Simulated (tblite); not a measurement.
Run report: C$_{2}$H$_{9}$NO$_{3}$Si, geometry relaxation (part 2 of 2)

The same run, continued: C$_{2}$H$_{9}$NO$_{3}$Si, SMILES CO[Si](N)(O)OC; GFN2-xTB geometry optimisation, gas phase (tblite 0.8.0). 

Geometry of the input (Å):
```
Si -0.4645  -1.3556  0.0340
N  -2.0442  -1.9506  0.6752
O  0.2393  -0.1801  1.1777
C  0.9858  0.9210  0.7956
O  -0.7169  -0.5634  -1.5390
C  -1.8010  0.2547  -1.8349
O  0.6446  -2.7213  -0.1432
H  -2.3172  -2.8955  0.4645
H  -2.8176  -1.2427  0.6836
H  1.5138  0.7371  -0.0623
H  1.6442  1.1834  1.5648
H  0.3330  1.7233  0.6371
H  -1.4654  1.2259  -1.8916
H  -2.5181  0.1618  -1.1129
H  -2.1878  -0.0404  -2.7505
H  1.5971  -2.6736  -0.1499
```

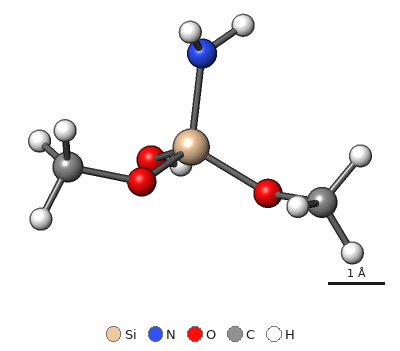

**Figure 1.** The geometry at step 198 of the log (ball-and-stick view, seen at a tilt).

Trajectory as extended XYZ, continued
```
16
Properties=species:S:1:pos:R:3:forces:R:3 step=110 energy=-703.56816
Si   -0.4377   -1.3294   -0.0702   -0.0160   0.0170  -0.0060
N    -1.7019   -2.0275    0.8695   -0.0050  -0.0310   0.0110
O     0.0503   -0.1685    0.9647   -0.0210   0.0140  -0.0020
C     0.8118    0.9787    0.7143    0.0170   0.0040  -0.0030
O    -0.7859   -0.7864   -1.5693   -0.0100   0.0120  -0.0100
C    -1.6688    0.2456   -1.9011   -0.0020   0.0140  -0.0100
O     0.6727   -2.4407   -0.4752   -0.0300   0.0270  -0.0100
H    -2.2209   -2.7898    0.4710   -0.0140  -0.0190  -0.0080
H    -2.3114   -1.4183    1.3869    0.0090  -0.0190   0.0100
H     1.2643    0.9672   -0.2785   -0.0110  -0.0230  -0.0040
H     1.6031    1.0373    1.4647    0.0130   0.0110  -0.0020
H     0.1706    1.8613    0.8042    0.0200  -0.0010  -0.0010
H    -1.2835    1.2143   -1.5692   -0.0110  -0.0080  -0.0030
H    -2.6523    0.0910   -1.4472    0.0190  -0.0040  -0.0040
H    -1.7757    0.2539   -2.9871    0.0160   0.0080   0.0100
H     0.8903   -3.1047    0.1707    0.0230  -0.0010   0.0320
16
Properties=species:S:1:pos:R:3:forces:R:3 step=121 energy=-703.57916
Si   -0.4959   -1.3245   -0.0593   -0.0040   0.0100   0.0220
N    -1.6609   -2.1118    0.9417   -0.0410   0.0770  -0.0010
O    -0.1122   -0.0795    0.9257    0.0550   0.0090  -0.0260
C     0.7911    0.9679    0.6963   -0.0150  -0.0060   0.0180
O    -0.9091   -0.8558   -1.5666   -0.0270   0.0510  -0.0130
C    -1.6594    0.2652   -1.9388   -0.0170   0.0010   0.0120
O     0.6958   -2.3498   -0.4653    0.0150   0.0090   0.0510
H    -2.2451   -2.8075    0.5099    0.0020  -0.0010   0.0080
H    -2.2115   -1.5253    1.5490    0.0280  -0.0800  -0.0360
H     1.2291    0.9176   -0.3014    0.0010   0.0140  -0.0030
H     1.5953    0.9234    1.4366   -0.0350  -0.0460  -0.0200
H     0.2601    1.9180    0.8142    0.0240  -0.0250  -0.0270
H    -1.2467    1.1818   -1.5069   -0.0100  -0.0250  -0.0170
H    -2.6994    0.1700   -1.6094    0.0370  -0.0170  -0.0280
H    -1.6305    0.3335   -3.0288   -0.0080   0.0030   0.0580
H     0.9244   -3.0393    0.1511   -0.0060   0.0250   0.0020
16
Properties=species:S:1:pos:R:3:forces:R:3 step=132 energy=-703.58723
Si   -0.5019   -1.2857   -0.0476   -0.0020   0.0050  -0.0030
N    -1.6703   -2.1196    0.9097    0.0100   0.0060   0.0100
O    -0.1807    0.0069    0.8962   -0.0230   0.0090   0.0010
C     0.8288    0.9598    0.6955   -0.0020  -0.0110   0.0040
O    -0.9191   -0.8638   -1.5689    0.0030   0.0350   0.0010
C    -1.6994    0.2368   -1.9412   -0.0110   0.0140   0.0080
O     0.7695   -2.2390   -0.3782    0.0060  -0.0200  -0.0060
H    -2.2673   -2.7709    0.4285   -0.0070   0.0070   0.0120
H    -2.2088   -1.5777    1.5642    0.0020  -0.0060  -0.0040
H     1.2590    0.8888   -0.3041    0.0220   0.0050   0.0030
H     1.6201    0.8066    1.4337   -0.0040   0.0060  -0.0190
H     0.3983    1.9554    0.8323    0.0040  -0.0190   0.0170
H    -1.3384    1.1581   -1.4779    0.0270   0.0030   0.0120
H    -2.7423    0.0962   -1.6443   -0.0140  -0.0350  -0.0270
H    -1.6390    0.3313   -3.0254   -0.0180   0.0000  -0.0190
H     0.9167   -2.9993    0.1756    0.0060   0.0000   0.0110
16
Properties=species:S:1:pos:R:3:forces:R:3 step=143 energy=-703.58991
Si   -0.4951   -1.2482   -0.0602   -0.0030  -0.0010   0.0010
N    -1.6597   -2.0897    0.8982    0.0240  -0.0100  -0.0380
O    -0.2120    0.0709    0.8591    0.0310   0.0260  -0.0350
C     0.8692    0.9587    0.7355   -0.0030  -0.0390   0.0090
O    -0.9053   -0.8530   -1.5929   -0.0260   0.0040   0.0240
C    -1.7485    0.1990   -1.9727    0.0130   0.0020  -0.0060
O     0.8037   -2.1824   -0.3426   -0.0330   0.0150   0.0090
H    -2.2541   -2.7509    0.4256    0.0120   0.0450   0.0130
H    -2.1982   -1.5485    1.5524   -0.0150   0.0030   0.0080
H     1.3285    0.9071   -0.2530   -0.0300   0.0050   0.0050
H     1.6263    0.7101    1.4828    0.0070   0.0160   0.0090
H     0.5041    1.9731    0.9147   -0.0020  -0.0360   0.0050
H    -1.4334    1.1408   -1.5169   -0.0070   0.0040   0.0170
H    -2.7815   -0.0004   -1.6742    0.0080  -0.0130  -0.0070
H    -1.6983    0.2907   -3.0581    0.0050  -0.0170  -0.0090
H     0.8794   -2.9934    0.1505    0.0200  -0.0030  -0.0040
16
Properties=species:S:1:pos:R:3:forces:R:3 step=154 energy=-703.60035
Si   -0.4935   -1.1492   -0.0911   -0.0010  -0.0170   0.0400
N    -1.6232   -1.9936    0.9107   -0.0500   0.0100  -0.0010
O    -0.2468    0.2538    0.6985    0.0280   0.0480   0.0020
C     0.9738    0.9310    0.8492   -0.0120  -0.0300   0.0000
O    -0.9806   -0.8982   -1.6319    0.0020   0.0390   0.0040
C    -1.8770    0.0904   -2.0627    0.0040  -0.0420   0.0100
O     0.8703   -2.0124   -0.2674    0.0120  -0.1020   0.0480
H    -2.2217   -2.6580    0.4479   -0.0140  -0.0010   0.0050
H    -2.1738   -1.4364    1.5433    0.0240  -0.0190   0.0130
H     1.5178    0.9689   -0.0962    0.0300   0.0090   0.0460
H     1.5922    0.4255    1.5963   -0.0100   0.0290  -0.0640
H     0.7540    1.9461    1.1856   -0.0160  -0.0310  -0.0010
H    -1.6577    1.0531   -1.5929   -0.0130  -0.0410  -0.0280
H    -2.9060   -0.1916   -1.8193    0.0190   0.0020   0.0180
H    -1.7789    0.1763   -3.1449    0.0170   0.0230  -0.0130
H     0.8760   -2.9219    0.0231   -0.0210   0.1240  -0.0800
16
Properties=species:S:1:pos:R:3:forces:R:3 step=165 energy=-703.63073
Si   -0.4677   -0.9855   -0.1498    0.0370  -0.0310  -0.0230
N    -1.5993   -1.7451    0.9231   -0.0010   0.0100   0.0210
O    -0.1234    0.4860    0.4521   -0.0070  -0.1020  -0.0620
C     1.0968    0.8702    1.0274   -0.0390   0.0290   0.0870
O    -0.9902   -0.8900   -1.6912    0.0760  -0.0380   0.0020
C    -2.0295   -0.1026   -2.1882   -0.0900   0.0610  -0.0170
O     0.8959   -1.8626   -0.2552   -0.0190   0.1320   0.1150
H    -2.1964   -2.4636    0.5467    0.0080   0.0350  -0.0030
H    -2.1283   -1.1632    1.5513    0.0290  -0.0050  -0.0070
H     1.8211    1.1092    0.2515    0.0690   0.0020  -0.1010
H     1.5042    0.0740    1.6494    0.0070  -0.0020   0.0190
H     0.9164    1.7576    1.6337   -0.0390   0.0190   0.0390
H    -2.0185    0.8917   -1.7404   -0.0070   0.0370   0.0130
H    -2.9948   -0.5729   -1.9744    0.0040   0.0170  -0.0270
H    -1.9004   -0.0095   -3.2681   -0.0100  -0.0490   0.0170
H     0.8391   -2.8099   -0.2197   -0.0170  -0.1140  -0.0720
16
Properties=species:S:1:pos:R:3:forces:R:3 step=176 energy=-703.65551
Si   -0.4005   -0.9172   -0.2142    0.0230  -0.0310   0.0400
N    -1.5912   -1.5050    0.9039    0.0130  -0.0140  -0.0080
O     0.0844    0.5511    0.2700    0.0480  -0.0040   0.0490
C     1.1414    0.8484    1.1462    0.0150   0.0560  -0.0480
O    -0.9306   -0.8560   -1.7541   -0.0330  -0.0210   0.0130
C    -2.1020   -0.2529   -2.2249    0.0220  -0.0100   0.0130
O     0.8939   -1.8993   -0.2319   -0.0520  -0.1250  -0.0180
H    -2.2143   -2.2395    0.6094    0.0080   0.0510   0.0290
H    -2.0828   -0.8434    1.4815    0.0120  -0.0360  -0.0240
H     1.9718    1.2679    0.5705   -0.0700   0.0210   0.0410
H     1.4975   -0.0407    1.6623   -0.0320  -0.0460   0.0070
H     0.7958    1.5821    1.8809    0.0010  -0.0430  -0.0860
H    -2.2257    0.7488   -1.8121    0.0140   0.0290  -0.0060
H    -2.9794   -0.8514   -1.9549    0.0580   0.0070  -0.0040
H    -2.0291   -0.1903   -3.3115   -0.0150  -0.0120   0.0080
H     0.7960   -2.8188   -0.4731   -0.0120   0.1770  -0.0050
16
Properties=species:S:1:pos:R:3:forces:R:3 step=187 energy=-703.66826
Si   -0.3754   -0.9490   -0.2309    0.0250  -0.0020   0.0120
N    -1.5414   -1.4109    0.9666   -0.0320   0.0460   0.0170
O     0.1980    0.5189    0.1398   -0.0210  -0.0050   0.0120
C     1.0835    0.8459    1.1756    0.0050   0.0370  -0.0020
O    -0.9302   -0.9361   -1.7598   -0.0010  -0.0100  -0.0010
C    -2.0674   -0.2891   -2.2451   -0.0640   0.0200  -0.0300
O     0.8568   -2.0050   -0.2627    0.0130  -0.1020   0.0180
H    -2.2284   -2.1162    0.7619    0.0230  -0.0300  -0.0170
H    -1.9508   -0.6948    1.5436    0.0220  -0.0230  -0.0150
H     1.9091    1.4177    0.7484    0.0070   0.0160   0.0240
H     1.4780   -0.0430    1.6645    0.0050  -0.0270  -0.0310
H     0.5627    1.4590    1.9156   -0.0050   0.0080  -0.0080
H    -2.1636    0.7178   -1.8375    0.0120   0.0050   0.0090
H    -2.9629   -0.8632   -1.9895   -0.0280   0.0190   0.0290
H    -1.9853   -0.2300   -3.3301    0.0240  -0.0030  -0.0420
H     0.7423   -2.8380   -0.7122    0.0140   0.0520   0.0240
16
Properties=species:S:1:pos:R:3:forces:R:3 step=198 energy=-703.67482
Si   -0.3773   -1.0187   -0.2250   -0.0050   0.0060  -0.0060
N    -1.5087   -1.4234    1.0195    0.0130  -0.0270   0.0090
O     0.2210    0.4579    0.0719   -0.0310   0.0140  -0.0310
C     1.0127    0.8690    1.1516    0.0100   0.0080  -0.0410
O    -0.9873   -1.0392   -1.7342   -0.0160   0.0460  -0.0140
C    -2.0167   -0.2461   -2.2539    0.0010  -0.0090   0.0070
O     0.8200   -2.1167   -0.2559    0.0020  -0.0160   0.0040
H    -2.1945   -2.1435    0.8754    0.0040  -0.0070   0.0140
H    -1.8637   -0.7084    1.6288   -0.0310   0.0150   0.0000
H     1.7966    1.5242    0.7669    0.0010  -0.0040   0.0030
H     1.4672    0.0182    1.6552    0.0260  -0.0200   0.0160
H     0.4012    1.4267    1.8653   -0.0200  -0.0150   0.0150
H    -1.9920    0.7637   -1.8445    0.0350   0.0100   0.0020
H    -2.9892   -0.6929   -2.0280    0.0020  -0.0200   0.0320
H    -1.8916   -0.2001   -3.3361    0.0150  -0.0040  -0.0190
H     0.7272   -2.8868   -0.8089   -0.0060   0.0240   0.0120
16
Properties=species:S:1:pos:R:3:forces:R:3 step=209 energy=-703.68793
Si   -0.4172   -1.0446   -0.2120    0.0320  -0.0180   0.0070
N    -1.5718   -1.3845    1.0313   -0.4680   0.2800   0.2490
O     0.2442    0.4075    0.0775   -0.0150   0.0050  -0.0310
C     1.0134    0.7801    1.1867    0.0110   0.0680  -0.0100
O    -0.9783   -1.0199   -1.7429   -0.0810   0.0800  -0.0170
C    -1.9133   -0.1266   -2.2849    0.0070  -0.0090   0.0940
O     0.6996   -2.2269   -0.1989   -0.0750  -0.0640  -0.0960
H    -2.1275   -2.2308    0.9807    0.1380   0.3390   0.0670
H    -2.1070   -0.6131    1.4417    0.3330  -0.6300  -0.3220
H     1.7114    1.5579    0.8669   -0.0400  -0.0390   0.0100
H     1.5674   -0.0695    1.5795    0.0490  -0.0330   0.0220
H     0.3671    1.1772    1.9735   -0.0010  -0.0100   0.0060
H    -1.7099    0.9012   -1.9727    0.0090  -0.0900  -0.0080
H    -2.9275   -0.3990   -1.9686    0.0910   0.0220  -0.0150
H    -1.8435   -0.1947   -3.3695   -0.0140  -0.0090  -0.0460
H     0.6179   -2.9305   -0.8402    0.0240   0.1080   0.0910
16
Properties=species:S:1:pos:R:3:forces:R:3 step=220 energy=-703.70480
Si   -0.4576   -1.0323   -0.2217    0.0260   0.0130  -0.0060
N    -1.6497   -1.3198    0.9977   -0.1530  -0.0240   0.0560
O     0.2861    0.3728    0.1075    0.0190  -0.0120   0.0880
C     1.0795    0.6472    1.2329   -0.0190  -0.0300   0.0430
O    -0.9867   -0.9499   -1.7628    0.1330  -0.1780   0.1100
C    -1.8721   -0.0181   -2.2969   -0.0900   0.1060  -0.1600
O     0.5813   -2.2814   -0.2061   -0.0190   0.0050   0.0000
H    -2.1914   -2.1717    0.9844    0.0810   0.1740   0.0130
H    -2.1992   -0.5505    1.3523    0.0720  -0.1530  -0.0750
H     1.7085    1.5062    0.9890   -0.0250  -0.0430   0.0320
H     1.7065   -0.2134    1.4834   -0.0560   0.1080  -0.0300
H     0.4503    0.8879    2.0994    0.0700  -0.0490  -0.1450
H    -1.5476    0.9990   -2.0661   -0.0390  -0.0150  -0.0570
H    -2.8773   -0.1701   -1.8901    0.0110   0.0280  -0.0330
H    -1.8938   -0.1651   -3.3832   -0.0140   0.0570   0.1660
H     0.4887   -2.9566   -0.8718    0.0040   0.0130  -0.0010
16
Properties=species:S:1:pos:R:3:forces:R:3 step=231 energy=-703.71210
Si   -0.5040   -1.0691   -0.1973   -0.1180   0.0650  -0.1100
N    -1.6829   -1.2784    1.0440   -0.1050  -0.0250   0.0810
O     0.2907    0.3112    0.0879    0.0860   0.1620  -0.0460
C     1.0746    0.6024    1.2102    0.0610   0.0420   0.0370
O    -1.0399   -0.9917   -1.7355    0.0220  -0.0840   0.0140
C    -1.7863    0.0395   -2.3069   -0.0120   0.0660  -0.0650
O     0.4553   -2.3667   -0.1580    0.1980  -0.2520   0.0400
H    -2.1985   -2.1394    1.0998    0.0060  -0.0400   0.0030
H    -2.2811   -0.5053    1.2761   -0.0490   0.0640   0.0440
H     1.5891    1.5483    1.0217   -0.0500  -0.0560   0.0160
H     1.8104   -0.1862    1.3821   -0.0350   0.0260  -0.0030
H     0.4433    0.6935    2.0963    0.0360   0.0050   0.0210
H    -1.3221    1.0056   -2.1051   -0.0180   0.0250  -0.0300
H    -2.8037    0.0455   -1.9085   -0.0340   0.0050   0.0230
H    -1.8254   -0.1346   -3.3833    0.0100   0.0180   0.0040
H     0.4064   -2.9902   -0.8757    0.0020  -0.0210  -0.0290
16
Properties=species:S:1:pos:R:3:forces:R:3 step=242 energy=-703.71824
Si   -0.5500   -1.0942   -0.1649   -0.0120   0.0090  -0.0040
N    -1.7435   -1.1776    1.0822    0.0080  -0.0240  -0.0080
O     0.3175    0.2629    0.0538    0.0050   0.0100  -0.0090
C     1.0576    0.5989    1.1952    0.0050   0.0010   0.0050
O    -1.0612   -1.0518   -1.7136    0.0090  -0.0110   0.0030
C    -1.6818    0.0208   -2.3627   -0.0010  -0.0050  -0.0190
O     0.3138   -2.4637   -0.0456    0.0080  -0.0100   0.0260
H    -2.2339   -2.0423    1.2328    0.0010   0.0010   0.0000
H    -2.3580   -0.3956    1.2308   -0.0120   0.0220   0.0100
H     1.4595    1.6019    1.0459   -0.0010  -0.0020   0.0010
H     1.8769   -0.1078    1.3391   -0.0030   0.0010  -0.0010
H     0.4243    0.5819    2.0835    0.0010   0.0040   0.0070
H    -1.1287    0.9459   -2.1990    0.0110   0.0130   0.0040
H    -2.7032    0.1502   -1.9959   -0.0170   0.0040  -0.0030
H    -1.7074   -0.2064   -3.4296   -0.0050   0.0000   0.0100
H     0.3444   -3.0384   -0.8046    0.0030  -0.0110  -0.0220
16
Properties=species:S:1:pos:R:3:forces:R:3 step=253 energy=-703.71875
Si   -0.5510   -1.0967   -0.1366    0.0040   0.0050   0.0030
N    -1.7372   -1.1588    1.1172   -0.0010  -0.0070  -0.0060
O     0.2907    0.2860    0.0298   -0.0010  -0.0060   0.0020
C     1.0267    0.6777    1.1563   -0.0020  -0.0050  -0.0010
O    -1.0586   -1.1205   -1.6868    0.0070  -0.0080   0.0050
C    -1.6767   -0.0788   -2.3870   -0.0080   0.0070   0.0000
O     0.3275   -2.4523    0.0346   -0.0050  -0.0060  -0.0050
H    -2.2389   -2.0159    1.2742    0.0050   0.0070   0.0020
H    -2.3363   -0.3657    1.2726    0.0000   0.0000   0.0010
H     1.4048    1.6840    0.9718   -0.0020   0.0000  -0.0010
H     1.8628   -0.0046    1.3202    0.0010  -0.0010   0.0010
H     0.3981    0.6760    2.0485    0.0000   0.0040  -0.0010
H    -1.1342    0.8572   -2.2473   -0.0040  -0.0030  -0.0040
H    -2.7070    0.0543   -2.0452    0.0070   0.0010   0.0000
H    -1.6807   -0.3469   -3.4443    0.0000   0.0040  -0.0010
H     0.4362   -3.0103   -0.7307    0.0020   0.0080   0.0060
16
Properties=species:S:1:pos:R:3:forces:R:3 step=264 energy=-703.71909
Si   -0.5392   -1.1005   -0.1326    0.0010   0.0040  -0.0040
N    -1.7078   -1.1583    1.1357   -0.0050   0.0040   0.0070
O     0.2936    0.2918    0.0046   -0.0020  -0.0030  -0.0010
C     1.0134    0.7203    1.1279    0.0050  -0.0050  -0.0030
O    -1.0556   -1.1473   -1.6791   -0.0070   0.0030  -0.0010
C    -1.7089   -0.1271   -2.3799    0.0110   0.0010   0.0060
O     0.3382   -2.4545    0.0529    0.0030   0.0020   0.0130
H    -2.1962   -2.0186    1.3129    0.0010   0.0000   0.0000
H    -2.3105   -0.3685    1.2940    0.0010  -0.0030  -0.0020
H     1.3834    1.7252    0.9206    0.0020   0.0020  -0.0010
H     1.8547    0.0514    1.3197   -0.0040   0.0020  -0.0030
H     0.3753    0.7365    2.0126   -0.0040   0.0030   0.0080
H    -1.1747    0.8182   -2.2755    0.0000  -0.0020   0.0000
H    -2.7293    0.0008   -2.0095   -0.0070   0.0000   0.0060
H    -1.7419   -0.4160   -3.4308    0.0020   0.0000  -0.0120
H     0.5313   -2.9687   -0.7258    0.0040  -0.0060  -0.0120
16
Properties=species:S:1:pos:R:3:forces:R:3 step=272 energy=-703.71932
Si   -0.5343   -1.1060   -0.1407    0.0010   0.0010   0.0000
N    -1.6652   -1.2051    1.1590    0.0000  -0.0040  -0.0020
O     0.2797    0.2981   -0.0076    0.0000  -0.0010   0.0010
C     1.0210    0.7261    1.1017    0.0000  -0.0020  -0.0010
O    -1.0915   -1.1353   -1.6736    0.0000   0.0010   0.0000
C    -1.7596   -0.1055   -2.3457    0.0030   0.0010   0.0010
O     0.3682   -2.4489    0.0021   -0.0010  -0.0020  -0.0030
H    -2.1234   -2.0814    1.3398    0.0010   0.0010   0.0010
H    -2.2896   -0.4361    1.3338   -0.0020   0.0030   0.0010
H     1.4142    1.7178    0.8742    0.0020   0.0010   0.0000
H     1.8467    0.0396    1.2981   -0.0010   0.0010  -0.0010
H     0.3912    0.7739    1.9917   -0.0010   0.0000   0.0010
H    -1.2302    0.8410   -2.2284    0.0000  -0.0020   0.0000
H    -2.7763    0.0077   -1.9598   -0.0020   0.0000   0.0010
H    -1.8037   -0.3728   -3.4022    0.0000   0.0000  -0.0010
H     0.5784   -2.9286   -0.7945    0.0000   0.0020   0.0030
```

Key numbers

```csv
quantity,value
outcome,converged
total energy,−703.7193 eV
hardware,"1 CPU thread, shared host"
wall time,7.3 s
peak memory,0.18 GiB
```

Hardware used: one thread of Arm Neoverse N1. The machine was shared with other jobs.
